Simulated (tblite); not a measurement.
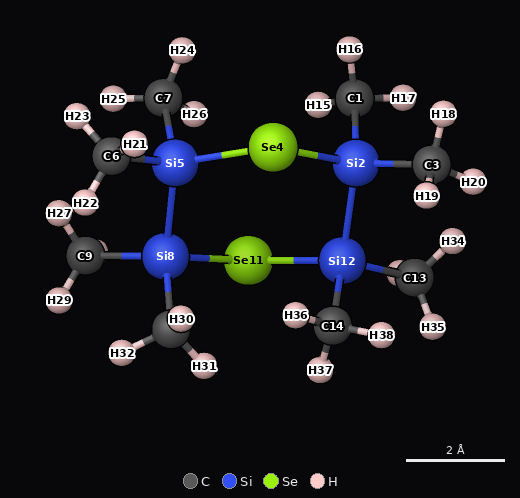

C₈H₂₄Se₂Si₄, before the relaxation. A ball-and-stick model, seen at a tilt.

These are results of GFN2-xTB geometry optimisation, gas phase in tblite, not measurements.

```xyz
38

C    -2.0264   -2.1881   -1.2912
Si   -1.9821   -1.0763    0.1808
C    -3.4732   -1.2294    1.2770
Se   -0.1835   -1.6063    1.4773
Si    1.7672   -1.1054    0.4552
C     3.1603   -1.4334    1.6613
C     1.9322   -2.2147   -1.0630
Si    1.8835    0.9692   -0.3206
C     3.4774    1.1163   -1.2862
C     1.8331    2.2768    1.0038
Se    0.0862    1.2672   -1.7107
Si   -1.7694    1.0487   -0.3969
C    -3.3245    1.5393   -1.2938
C    -1.4951    2.1730    1.0743
H    -1.3277   -1.9249   -2.0797
H    -1.8876   -3.2592   -0.9874
H    -3.0566   -2.1363   -1.7461
H    -3.6896   -2.3149    1.4291
H    -3.3139   -0.7432    2.2760
H    -4.3659   -0.7983    0.7762
H     2.7477   -1.8446    2.6079
H     3.7047   -0.5007    1.9179
H     3.8576   -2.1925    1.2343
H     1.5713   -3.2375   -0.8845
H     2.9411   -2.1285   -1.4650
H     1.2469   -1.7573   -1.8251
H     4.0502    0.2086   -1.1097
H     3.2122    1.2194   -2.3384
H     4.0321    1.9916   -0.8890
H     1.6963    1.8919    2.0207
H     1.1238    3.0795    0.7313
H     2.8386    2.7861    0.9266
H    -3.0844    1.6248   -2.3793
H    -4.0813    0.7449   -1.1041
H    -3.6781    2.4920   -0.8549
H    -0.6856    1.8543    1.7253
H    -1.2781    3.1711    0.6280
H    -2.4699    2.2774    1.6192
```

### What does the optimiser find from here?

The largest move after the best rigid fit is that of H29, 1.19 Å. Largest moves by element: H 1.19 Å, Se 0.37 Å, C 0.36 Å, Si 0.19 Å. Among the contacts that change: Si2–Si12 2.212 → 2.358 Å, Si5–Si8 2.218 → 2.359 Å, Se4–Si5 2.258 → 2.348 Å, C1–Si2 1.845 → 1.911 Å. Bond angles that change, for instance: Se11–Si12–C13 112.1° → 102.9°, H24–C7–H25 116.0° → 108.0°, C7–Si5–Si8 105.3° → 112.9°. Among other motions, torsion angles change about Si5–C6 by about 55°, Si8–C9 by about 55°, Si12–C13 by about 50°. After 200 geometry steps the energy has fallen by 136.1 kJ/mol. The run took 11 s on 2 threads of Intel(R) Xeon(R) Platinum 8488C, on a shared host.

History of the run:

| step | E − E(0), kJ/mol |
| --- | --- |
| 0 | 0.00 |
| 1 | -42.82 |
| 2 | -63.67 |
| 3 | -76.85 |
| 4 | -95.99 |
| 5 | -102.97 |
| 6 | -106.65 |
| 7 | -109.16 |
| 8 | -111.07 |
| 9 | -112.62 |
| 10 | -113.69 |
| 20 | -119.68 |
| 30 | -123.86 |
| 40 | -126.15 |
| 50 | -127.86 |
| 60 | -128.73 |
| 70 | -129.75 |
| 80 | -131.34 |
| 90 | -132.49 |
| 100 | -133.11 |
| 110 | -133.76 |
| 120 | -134.07 |
| 130 | -134.60 |
| 140 | -135.06 |
| 150 | -135.42 |
| 160 | -135.73 |
| 170 | -135.84 |
| 180 | -135.94 |
| 190 | -136.03 |
| 200 | -136.07 |

Final geometry:

```xyz
38

C    -1.9234   -2.2119   -1.2516
Si   -1.9320   -1.0512    0.2667
C    -3.4607   -1.4175    1.3439
Se   -0.1458   -1.6339    1.6730
Si    1.7769   -1.2077    0.3944
C     3.1884   -1.5859    1.6176
C     1.8411   -2.4569   -1.0498
Si    1.8895    1.0353   -0.3284
C     3.3764    1.2921   -1.4921
C     2.0113    2.2683    1.1263
Se    0.0650    1.6323   -1.6764
Si   -1.8178    1.2267   -0.3337
C    -3.2642    1.7250   -1.4696
C    -1.7582    2.3968    1.1753
H    -1.2637   -1.8316   -2.0260
H    -1.5921   -3.2123   -0.9883
H    -2.9189   -2.2901   -1.6774
H    -3.4941   -2.4665    1.6230
H    -3.4347   -0.8369    2.2610
H    -4.3793   -1.1790    0.8170
H     3.1240   -2.6086    1.9767
H     3.1355   -0.9335    2.4838
H     4.1596   -1.4523    1.1516
H     1.5536   -3.4543   -0.7290
H     2.8453   -2.5127   -1.4583
H     1.1745   -2.1598   -1.8532
H     4.3128    1.0772   -0.9871
H     3.3038    0.6449   -2.3605
H     3.4130    2.3164   -1.8513
H     1.3305    1.9958    1.9269
H     1.7737    3.2809    0.8131
H     3.0165    2.2728    1.5363
H    -3.2775    1.1145   -2.3671
H    -4.2179    1.6071   -0.9651
H    -3.1732    2.7609   -1.7825
H    -1.1396    1.9801    1.9644
H    -1.3554    3.3704    0.9113
H    -2.7535    2.5460    1.5820
```

After the run, drawn alike:

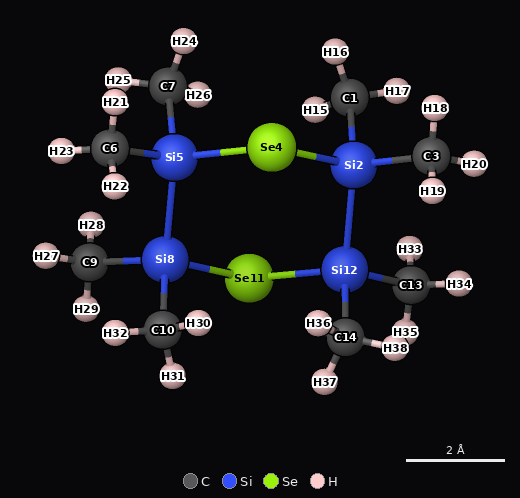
